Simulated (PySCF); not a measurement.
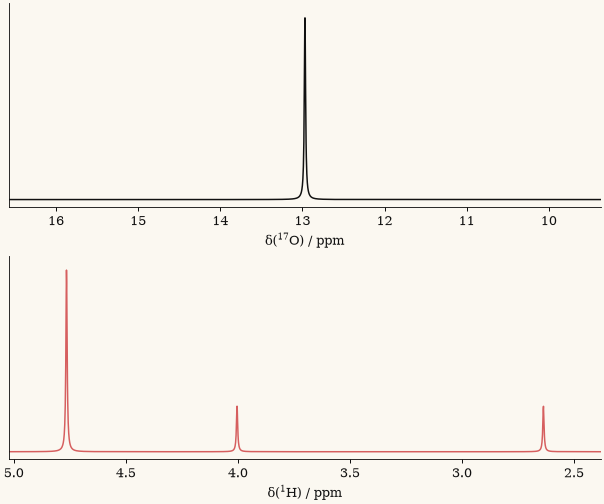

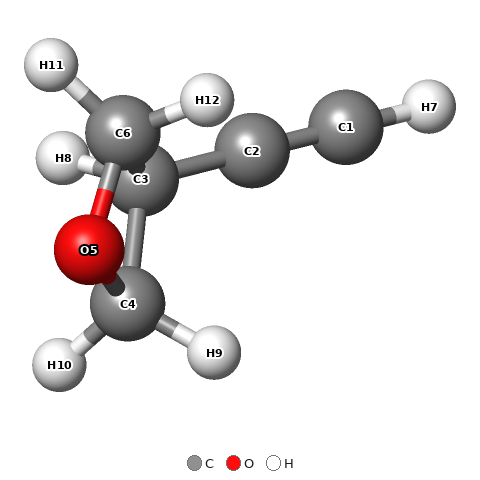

Spectrum and numbered structure of C₅H₆O, SMILES C#CC1COC1. GIAO shifts, PBE0/pcSseg-1 (IEF-PCM acetonitrile), PySCF 2.14.0, at a PBE0-D3(BJ)/def2-SVP geometry (no frequency check), against H₂O for ¹⁷O and TMS for ¹H computed at the same level (¹⁷O: a single water molecule, while the usual scale starts at liquid water and gives values some tens of ppm lower). fully decoupled, line heights follow the number of nuclei, widths are arbitrary (no quadrupolar broadening); values of one conformer, averaged over methyl-type rotors and exact or near symmetry.

Q: Where does the ¹⁷O line lie?

A: At 13.0 ppm (O5).

Q: Assign the ¹H signals to the numbered atoms.

A:
```csv
δ (ppm),nuclei,atoms
4.76,4,"H9, H10, H11, H12"
4.00,1,H8
2.64,1,H7
```

Time and hardware: the PBE0/pcSseg-1 NMR shielding run behind this (12 atoms in its input) took 17 s of wall time on one thread (processor not recorded).
